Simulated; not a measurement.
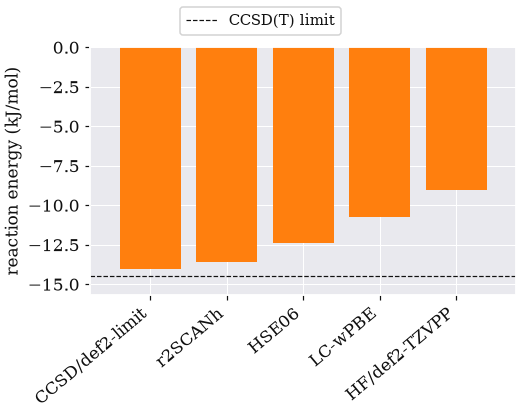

Electronic reaction energy of GeH₂O₂Cl₂ ([OH][Ge]([OH])([Cl])[Cl]) + SiH₂S₂F₂ (F[Si](F)(S)S) → GeH₃SO₂Cl ([OH][Ge]([OH])([SH])[Cl]) + SiHSClF₂ (F[Si](F)(S)Cl) (SMILES in brackets) at several levels (functionals in def2-TZVPP unless a basis is named), isolated molecules at PBE0-D4 triple-zeta geometries, minima by their frequencies, no zero-point or thermal terms. The line is frozen-core CCSD(T) at the basis limit (MP2 extrapolated from triple and quadruple zeta, plus CCSD(T) less MP2 in a smaller set).

Which level comes closest to the line (CCSD(T) limit), and which misses most?

Answer. Closest CCSD/def2-limit (−14.0 kJ/mol), against −14.5 kJ/mol; farthest HF/def2-TZVPP (−9.0 kJ/mol).

Give the values.

Answer.
```tsv
level	kJ/mol	less CCSD(T) limit
CCSD/def2-limit	−14.0	0.5
r2SCANh	−13.6	0.9
HSE06	−12.4	2.1
LC-wPBE	−10.7	3.8
HF/def2-TZVPP	−9.0	5.5
CCSD(T) limit	−14.5	0.0
```

Note: no scalar relativity up to krypton; outer-core shells are correlated without core-valence functions, which makes the correlated values less sure.
